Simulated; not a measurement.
Run report: HfSiNH₆O₂F, molecular dynamics (part 1 of 3)

HfSiNH₆O₂F, computed with RKS PBE/def2-SVP.

It belongs to a series of runs on one base structure; here: dynamics from the start. Figures and captions count atoms from 1; the log counts them from 0 in places.

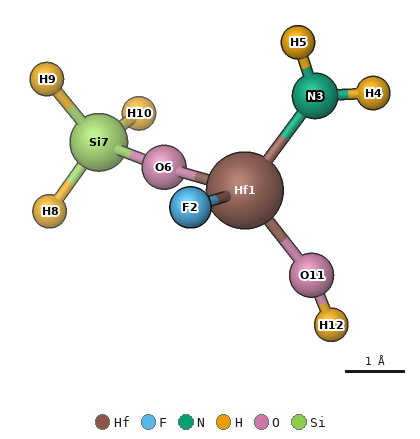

The structure as given in the input (ball-and-stick view, seen at a tilt; atoms are numbered from 1 in the order of the input). Sticks mark near contacts.

The input:
```yaml
crystal:
  periodic: [false, false, false]
  atoms:
    - { symbol: Hf, position_ang: [-0.039934, -0.24015, 0.20647] }
    - { symbol: F, position_ang: [0.192042, 0.346, 2.039068] }
    - { symbol: "N", position_ang: [1.705203, 0.100148, -0.799615] }
    - { symbol: H, position_ang: [2.221371, -0.579645, -1.368587] }
    - { symbol: H, position_ang: [2.210272, 0.993331, -0.836037] }
    - { symbol: O, position_ang: [-1.459846, 0.898432, -0.544449] }
    - { symbol: Si, position_ang: [-2.595524, 1.889087, -1.265476] }
    - { symbol: H, position_ang: [-3.963607, 1.599117, -0.707097] }
    - { symbol: H, position_ang: [-2.264797, 3.335024, -1.005788] }
    - { symbol: H, position_ang: [-2.621741, 1.657767, -2.753786] }
    - { symbol: O, position_ang: [-0.415153, -2.128707, 0.020328] }
    - { symbol: H, position_ang: [-0.832187, -2.998903, 0.042969] }
basis:
  gaussian: { orbitals: def2-SVP }
hamiltonian:
  xc: pbe
md:
  timestep: 1.0
  n_steps: 166
  ensemble: nvt_nose_hoover
  temperature: 300.0
  initial_velocities: maxwell_boltzmann
  seed: 947472
```

Hardware: 4 threads of Arm Neoverse V2, 24 GiB of memory available, shared host.

Launch command:
```bash
dft run input.yaml --threads 4 --pin off --max-ram 5120MiB --backend cpu --events-out ev --progress --plain --runs-dir out
```

Output:
```
Engine: dft, aarch64-unknown-linux-gnu
Functional definition: PBE
  parameter kappa = 0.804
  parameter beta = 0.06672455060314922
  exchange = pbe_x(kappa = kappa, mu = beta*pi^2/3)
  correlation = pbe_c(beta = beta)
1464 factors; their error is unknown
mean field evaluation 1: about -17547.8868 eV, gradient 1.1e2 eV
mean field evaluation 2: about -17389.2723 eV, gradient 2.8e2 eV
mean field evaluation 4: about -17568.3665 eV, gradient 2.8e1 eV
mean field evaluation 8: about -17569.7622 eV, gradient 3.7e-1 eV
mean field evaluation 16: about -17569.6548 eV, gradient 1.0e-3 eV
mean field -17569.65481398 eV, -645.6729052742 hartree, gradient 2.1e-5 eV, S^2 0.000000; 0 other end points of the search recorded, 0 dependent functions left out
the calculation of the forces begins
reference -17569.65489452 eV, -645.6729082338 hartree; 32, 32 occupied and 104, 104 virtual orbitals, 1464 factors
md step     0: t =     0.00 fs  T =   300.0 K  F+E_penalty+E_count = -17569.65481398 eV  E_kin = 0.387780 eV  conserved = -17569.26703399 eV  (30 SCF iters)
these checks for a lower state are left out or cut short: starts, cluster_reference, orbital_swaps, neighbouring_geometries, increment
1464 factors; their error is unknown
mean field -17569.63805359 eV, -645.6722893409 hartree, gradient 1.0e-5 eV, S^2 0.000000; 0 other end points of the search recorded, 0 dependent functions left out
the calculation of the forces begins
reference -17569.63813419 eV, -645.6722923030 hartree; 32, 32 occupied and 104, 104 virtual orbitals, 1464 factors
md step     1: t =     1.00 fs  T =   288.1 K  F+E_penalty+E_count = -17569.63805359 eV  E_kin = 0.372425 eV  conserved = -17569.26562918 eV  (31 SCF iters)
[... from here on the SCF iterations and repeated set-up lines of each step are left out, up to the last step ...]
md step     2: t =     2.00 fs  T =   265.8 K  F+E_penalty+E_count = -17569.60733034 eV  E_kin = 0.343575 eV  conserved = -17569.26375899 eV  (31 SCF iters)
md step     3: t =     3.00 fs  T =   251.5 K  F+E_penalty+E_count = -17569.58922661 eV  E_kin = 0.325091 eV  conserved = -17569.26415003 eV  (31 SCF iters)
md step     4: t =     4.00 fs  T =   243.1 K  F+E_penalty+E_count = -17569.57949064 eV  E_kin = 0.314267 eV  conserved = -17569.26525801 eV  (31 SCF iters)
md step     5: t =     5.00 fs  T =   230.2 K  F+E_penalty+E_count = -17569.56254417 eV  E_kin = 0.297589 eV  conserved = -17569.26502134 eV  (30 SCF iters)
md step     6: t =     6.00 fs  T =   214.7 K  F+E_penalty+E_count = -17569.54145147 eV  E_kin = 0.277558 eV  conserved = -17569.26400219 eV  (31 SCF iters)
md step     7: t =     7.00 fs  T =   206.2 K  F+E_penalty+E_count = -17569.53051613 eV  E_kin = 0.266589 eV  conserved = -17569.26409162 eV  (30 SCF iters)
md step     8: t =     8.00 fs  T =   202.9 K  F+E_penalty+E_count = -17569.52771030 eV  E_kin = 0.262278 eV  conserved = -17569.26566774 eV  (30 SCF iters)
md step     9: t =     9.00 fs  T =   189.9 K  F+E_penalty+E_count = -17569.51120185 eV  E_kin = 0.245456 eV  conserved = -17569.26606585 eV  (31 SCF iters)
md step    10: t =    10.00 fs  T =   164.5 K  F+E_penalty+E_count = -17569.47644238 eV  E_kin = 0.212638 eV  conserved = -17569.26421677 eV  (31 SCF iters)
md step    11: t =    11.00 fs  T =   144.6 K  F+E_penalty+E_count = -17569.44948893 eV  E_kin = 0.186856 eV  conserved = -17569.26314439 eV  (30 SCF iters)
md step    12: t =    12.00 fs  T =   141.6 K  F+E_penalty+E_count = -17569.44641291 eV  E_kin = 0.183077 eV  conserved = -17569.26395883 eV  (30 SCF iters)
md step    13: t =    13.00 fs  T =   148.7 K  F+E_penalty+E_count = -17569.45632992 eV  E_kin = 0.192239 eV  conserved = -17569.26484686 eV  (30 SCF iters)
md step    14: t =    14.00 fs  T =   155.7 K  F+E_penalty+E_count = -17569.46536810 eV  E_kin = 0.201209 eV  conserved = -17569.26507368 eV  (30 SCF iters)
md step    15: t =    15.00 fs  T =   159.2 K  F+E_penalty+E_count = -17569.46960010 eV  E_kin = 0.205840 eV  conserved = -17569.26485984 eV  (31 SCF iters)
md step    16: t =    16.00 fs  T =   161.0 K  F+E_penalty+E_count = -17569.47169180 eV  E_kin = 0.208170 eV  conserved = -17569.26482867 eV  (31 SCF iters)
md step    17: t =    17.00 fs  T =   160.8 K  F+E_penalty+E_count = -17569.47148173 eV  E_kin = 0.207832 eV  conserved = -17569.26518471 eV  (32 SCF iters)
md step    18: t =    18.00 fs  T =   156.1 K  F+E_penalty+E_count = -17569.46477372 eV  E_kin = 0.201790 eV  conserved = -17569.26476255 eV  (32 SCF iters)
md step    19: t =    19.00 fs  T =   151.5 K  F+E_penalty+E_count = -17569.45784177 eV  E_kin = 0.195875 eV  conserved = -17569.26400142 eV  (31 SCF iters)
md step    20: t =    20.00 fs  T =   153.8 K  F+E_penalty+E_count = -17569.46083295 eV  E_kin = 0.198841 eV  conserved = -17569.26430178 eV  (32 SCF iters)
md step    21: t =    21.00 fs  T =   160.9 K  F+E_penalty+E_count = -17569.47009865 eV  E_kin = 0.207968 eV  conserved = -17569.26474324 eV  (32 SCF iters)
md step    22: t =    22.00 fs  T =   167.8 K  F+E_penalty+E_count = -17569.47878973 eV  E_kin = 0.216869 eV  conserved = -17569.26487032 eV  (30 SCF iters)
md step    23: t =    23.00 fs  T =   171.9 K  F+E_penalty+E_count = -17569.48405173 eV  E_kin = 0.222144 eV  conserved = -17569.26522603 eV  (30 SCF iters)
md step    24: t =    24.00 fs  T =   169.5 K  F+E_penalty+E_count = -17569.48084981 eV  E_kin = 0.219037 eV  conserved = -17569.26552112 eV  (31 SCF iters)
md step    25: t =    25.00 fs  T =   158.3 K  F+E_penalty+E_count = -17569.46565613 eV  E_kin = 0.204657 eV  conserved = -17569.26510047 eV  (32 SCF iters)
md step    26: t =    26.00 fs  T =   143.7 K  F+E_penalty+E_count = -17569.44541405 eV  E_kin = 0.185759 eV  conserved = -17569.26413853 eV  (32 SCF iters)
md step    27: t =    27.00 fs  T =   136.1 K  F+E_penalty+E_count = -17569.43475517 eV  E_kin = 0.175925 eV  conserved = -17569.26368788 eV  (31 SCF iters)
md step    28: t =    28.00 fs  T =   139.7 K  F+E_penalty+E_count = -17569.43986872 eV  E_kin = 0.180574 eV  conserved = -17569.26454137 eV  (30 SCF iters)
md step    29: t =    29.00 fs  T =   146.2 K  F+E_penalty+E_count = -17569.44855953 eV  E_kin = 0.188939 eV  conserved = -17569.26529099 eV  (30 SCF iters)
md step    30: t =    30.00 fs  T =   147.6 K  F+E_penalty+E_count = -17569.44957603 eV  E_kin = 0.190793 eV  conserved = -17569.26490976 eV  (30 SCF iters)
md step    31: t =    31.00 fs  T =   146.3 K  F+E_penalty+E_count = -17569.44709752 eV  E_kin = 0.189155 eV  conserved = -17569.26454624 eV  (31 SCF iters)
md step    32: t =    32.00 fs  T =   145.3 K  F+E_penalty+E_count = -17569.44574560 eV  E_kin = 0.187865 eV  conserved = -17569.26497842 eV  (31 SCF iters)
md step    33: t =    33.00 fs  T =   140.5 K  F+E_penalty+E_count = -17569.43930702 eV  E_kin = 0.181558 eV  conserved = -17569.26535102 eV  (30 SCF iters)
md step    34: t =    34.00 fs  T =   129.2 K  F+E_penalty+E_count = -17569.42331709 eV  E_kin = 0.166999 eV  conserved = -17569.26441538 eV  (31 SCF iters)
md step    35: t =    35.00 fs  T =   121.9 K  F+E_penalty+E_count = -17569.41207517 eV  E_kin = 0.157550 eV  conserved = -17569.26310488 eV  (30 SCF iters)
md step    36: t =    36.00 fs  T =   130.6 K  F+E_penalty+E_count = -17569.42365066 eV  E_kin = 0.168839 eV  conserved = -17569.26389621 eV  (30 SCF iters)
md step    37: t =    37.00 fs  T =   147.4 K  F+E_penalty+E_count = -17569.44661202 eV  E_kin = 0.190549 eV  conserved = -17569.26572569 eV  (30 SCF iters)
md step    38: t =    38.00 fs  T =   154.4 K  F+E_penalty+E_count = -17569.45490523 eV  E_kin = 0.199527 eV  conserved = -17569.26569081 eV  (30 SCF iters)
md step    39: t =    39.00 fs  T =   150.3 K  F+E_penalty+E_count = -17569.44779954 eV  E_kin = 0.194339 eV  conserved = -17569.26444994 eV  (30 SCF iters)
md step    40: t =    40.00 fs  T =   147.4 K  F+E_penalty+E_count = -17569.44295841 eV  E_kin = 0.190537 eV  conserved = -17569.26409346 eV  (31 SCF iters)
md step    41: t =    41.00 fs  T =   149.8 K  F+E_penalty+E_count = -17569.44618789 eV  E_kin = 0.193690 eV  conserved = -17569.26487335 eV  (31 SCF iters)
md step    42: t =    42.00 fs  T =   150.6 K  F+E_penalty+E_count = -17569.44679497 eV  E_kin = 0.194686 eV  conserved = -17569.26521706 eV  (30 SCF iters)
md step    43: t =    43.00 fs  T =   147.7 K  F+E_penalty+E_count = -17569.44095204 eV  E_kin = 0.190884 eV  conserved = -17569.26392532 eV  (30 SCF iters)
md step    44: t =    44.00 fs  T =   153.7 K  F+E_penalty+E_count = -17569.44711750 eV  E_kin = 0.198623 eV  conserved = -17569.26313098 eV  (31 SCF iters)
md step    45: t =    45.00 fs  T =   174.5 K  F+E_penalty+E_count = -17569.47507845 eV  E_kin = 0.225556 eV  conserved = -17569.26502972 eV  (30 SCF iters)
md step    46: t =    46.00 fs  T =   191.7 K  F+E_penalty+E_count = -17569.49791920 eV  E_kin = 0.247812 eV  conserved = -17569.26660989 eV  (31 SCF iters)
md step    47: t =    47.00 fs  T =   189.1 K  F+E_penalty+E_count = -17569.49238671 eV  E_kin = 0.244479 eV  conserved = -17569.26546630 eV  (30 SCF iters)
md step    48: t =    48.00 fs  T =   176.7 K  F+E_penalty+E_count = -17569.47353328 eV  E_kin = 0.228467 eV  conserved = -17569.26366066 eV  (30 SCF iters)
md step    49: t =    49.00 fs  T =   172.8 K  F+E_penalty+E_count = -17569.46740273 eV  E_kin = 0.223425 eV  conserved = -17569.26358306 eV  (31 SCF iters)
md step    50: t =    50.00 fs  T =   179.0 K  F+E_penalty+E_count = -17569.47559379 eV  E_kin = 0.231349 eV  conserved = -17569.26488980 eV  (30 SCF iters)
md step    51: t =    51.00 fs  T =   182.7 K  F+E_penalty+E_count = -17569.47977398 eV  E_kin = 0.236204 eV  conserved = -17569.26530529 eV  (30 SCF iters)
md step    52: t =    52.00 fs  T =   180.3 K  F+E_penalty+E_count = -17569.47443635 eV  E_kin = 0.233111 eV  conserved = -17569.26417763 eV  (31 SCF iters)
md step    53: t =    53.00 fs  T =   181.5 K  F+E_penalty+E_count = -17569.47470199 eV  E_kin = 0.234587 eV  conserved = -17569.26410187 eV  (31 SCF iters)
md step    54: t =    54.00 fs  T =   186.2 K  F+E_penalty+E_count = -17569.48115073 eV  E_kin = 0.240618 eV  conserved = -17569.26569444 eV  (32 SCF iters)
md step    55: t =    55.00 fs  T =   179.3 K  F+E_penalty+E_count = -17569.47158454 eV  E_kin = 0.231727 eV  conserved = -17569.26620799 eV  (32 SCF iters)
md step    56: t =    56.00 fs  T =   155.7 K  F+E_penalty+E_count = -17569.43857509 eV  E_kin = 0.201322 eV  conserved = -17569.26471412 eV  (31 SCF iters)
md step    57: t =    57.00 fs  T =   130.6 K  F+E_penalty+E_count = -17569.40363935 eV  E_kin = 0.168857 eV  conserved = -17569.26321310 eV  (31 SCF iters)
md step    58: t =    58.00 fs  T =   119.5 K  F+E_penalty+E_count = -17569.38872968 eV  E_kin = 0.154515 eV  conserved = -17569.26351280 eV  (31 SCF iters)
md step    59: t =    59.00 fs  T =   120.3 K  F+E_penalty+E_count = -17569.39006137 eV  E_kin = 0.155487 eV  conserved = -17569.26472435 eV  (30 SCF iters)
md step    60: t =    60.00 fs  T =   121.4 K  F+E_penalty+E_count = -17569.39072747 eV  E_kin = 0.156897 eV  conserved = -17569.26485957 eV  (30 SCF iters)
md step    61: t =    61.00 fs  T =   120.1 K  F+E_penalty+E_count = -17569.38781649 eV  E_kin = 0.155277 eV  conserved = -17569.26446801 eV  (31 SCF iters)
md step    62: t =    62.00 fs  T =   119.2 K  F+E_penalty+E_count = -17569.38590467 eV  E_kin = 0.154017 eV  conserved = -17569.26472716 eV  (31 SCF iters)
md step    63: t =    63.00 fs  T =   116.6 K  F+E_penalty+E_count = -17569.38173670 eV  E_kin = 0.150756 eV  conserved = -17569.26473877 eV  (32 SCF iters)
md step    64: t =    64.00 fs  T =   112.2 K  F+E_penalty+E_count = -17569.37465177 eV  E_kin = 0.145089 eV  conserved = -17569.26423140 eV  (31 SCF iters)
md step    65: t =    65.00 fs  T =   111.3 K  F+E_penalty+E_count = -17569.37193415 eV  E_kin = 0.143868 eV  conserved = -17569.26364300 eV  (31 SCF iters)
md step    66: t =    66.00 fs  T =   120.0 K  F+E_penalty+E_count = -17569.38216884 eV  E_kin = 0.155077 eV  conserved = -17569.26362912 eV  (30 SCF iters)
md step    67: t =    67.00 fs  T =   137.9 K  F+E_penalty+E_count = -17569.40504072 eV  E_kin = 0.178240 eV  conserved = -17569.26442991 eV  (31 SCF iters)
md step    68: t =    68.00 fs  T =   157.2 K  F+E_penalty+E_count = -17569.42924259 eV  E_kin = 0.203251 eV  conserved = -17569.26489228 eV  (31 SCF iters)
md step    69: t =    69.00 fs  T =   172.9 K  F+E_penalty+E_count = -17569.44796572 eV  E_kin = 0.223489 eV  conserved = -17569.26482137 eV  (31 SCF iters)
md step    70: t =    70.00 fs  T =   183.5 K  F+E_penalty+E_count = -17569.46073435 eV  E_kin = 0.237192 eV  conserved = -17569.26546578 eV  (31 SCF iters)
md step    71: t =    71.00 fs  T =   183.6 K  F+E_penalty+E_count = -17569.45923986 eV  E_kin = 0.237299 eV  conserved = -17569.26550926 eV  (31 SCF iters)
md step    72: t =    72.00 fs  T =   173.9 K  F+E_penalty+E_count = -17569.44381091 eV  E_kin = 0.224831 eV  conserved = -17569.26416772 eV  (30 SCF iters)
md step    73: t =    73.00 fs  T =   167.5 K  F+E_penalty+E_count = -17569.43313511 eV  E_kin = 0.216450 eV  conserved = -17569.26343780 eV  (31 SCF iters)
md step    74: t =    74.00 fs  T =   172.1 K  F+E_penalty+E_count = -17569.43818067 eV  E_kin = 0.222497 eV  conserved = -17569.26401189 eV  (31 SCF iters)
md step    75: t =    75.00 fs  T =   182.4 K  F+E_penalty+E_count = -17569.45071131 eV  E_kin = 0.235761 eV  conserved = -17569.26494054 eV  (31 SCF iters)
md step    76: t =    76.00 fs  T =   188.1 K  F+E_penalty+E_count = -17569.45663436 eV  E_kin = 0.243194 eV  conserved = -17569.26518414 eV  (30 SCF iters)
md step    77: t =    77.00 fs  T =   186.8 K  F+E_penalty+E_count = -17569.45237186 eV  E_kin = 0.241410 eV  conserved = -17569.26449546 eV  (31 SCF iters)
md step    78: t =    78.00 fs  T =   183.7 K  F+E_penalty+E_count = -17569.44660675 eV  E_kin = 0.237408 eV  conserved = -17569.26451621 eV  (31 SCF iters)
md step    79: t =    79.00 fs  T =   178.1 K  F+E_penalty+E_count = -17569.43838606 eV  E_kin = 0.230242 eV  conserved = -17569.26521742 eV  (30 SCF iters)
md step    80: t =    80.00 fs  T =   165.1 K  F+E_penalty+E_count = -17569.41895697 eV  E_kin = 0.213416 eV  conserved = -17569.26429404 eV  (31 SCF iters)
md step    81: t =    81.00 fs  T =   154.0 K  F+E_penalty+E_count = -17569.40145782 eV  E_kin = 0.199118 eV  conserved = -17569.26266973 eV  (31 SCF iters)
md step    82: t =    82.00 fs  T =   160.6 K  F+E_penalty+E_count = -17569.40863201 eV  E_kin = 0.207584 eV  conserved = -17569.26294626 eV  (30 SCF iters)
md step    83: t =    83.00 fs  T =   182.0 K  F+E_penalty+E_count = -17569.43647240 eV  E_kin = 0.235291 eV  conserved = -17569.26480168 eV  (31 SCF iters)
md step    84: t =    84.00 fs  T =   199.4 K  F+E_penalty+E_count = -17569.45788889 eV  E_kin = 0.257714 eV  conserved = -17569.26572305 eV  (31 SCF iters)
md step    85: t =    85.00 fs  T =   202.9 K  F+E_penalty+E_count = -17569.45931509 eV  E_kin = 0.262308 eV  conserved = -17569.26459897 eV  (31 SCF iters)
md step    86: t =    86.00 fs  T =   203.2 K  F+E_penalty+E_count = -17569.45657126 eV  E_kin = 0.262654 eV  conserved = -17569.26357930 eV  (31 SCF iters)
md step    87: t =    87.00 fs  T =   209.8 K  F+E_penalty+E_count = -17569.46393769 eV  E_kin = 0.271179 eV  conserved = -17569.26453145 eV  (31 SCF iters)
md step    88: t =    88.00 fs  T =   215.2 K  F+E_penalty+E_count = -17569.46929094 eV  E_kin = 0.278202 eV  conserved = -17569.26503853 eV  (31 SCF iters)
md step    89: t =    89.00 fs  T =   215.2 K  F+E_penalty+E_count = -17569.46568534 eV  E_kin = 0.278157 eV  conserved = -17569.26368494 eV  (30 SCF iters)
md step    90: t =    90.00 fs  T =   222.4 K  F+E_penalty+E_count = -17569.47180445 eV  E_kin = 0.287500 eV  conserved = -17569.26270649 eV  (30 SCF iters)
md step    91: t =    91.00 fs  T =   245.8 K  F+E_penalty+E_count = -17569.50097899 eV  E_kin = 0.317690 eV  conserved = -17569.26409128 eV  (30 SCF iters)
md step    92: t =    92.00 fs  T =   270.3 K  F+E_penalty+E_count = -17569.53230757 eV  E_kin = 0.349381 eV  conserved = -17569.26636734 eV  (30 SCF iters)
md step    93: t =    93.00 fs  T =   273.0 K  F+E_penalty+E_count = -17569.53273663 eV  E_kin = 0.352836 eV  conserved = -17569.26610624 eV  (31 SCF iters)
md step    94: t =    94.00 fs  T =   256.4 K  F+E_penalty+E_count = -17569.50593285 eV  E_kin = 0.331359 eV  conserved = -17569.26345826 eV  (30 SCF iters)
```

Run time: the PBE/def2-SVP dynamics run behind this (12 atoms in its input) needed 4.6 min of wall time on 4 threads of Arm Neoverse V2. The machine was shared, and the program was a development build.
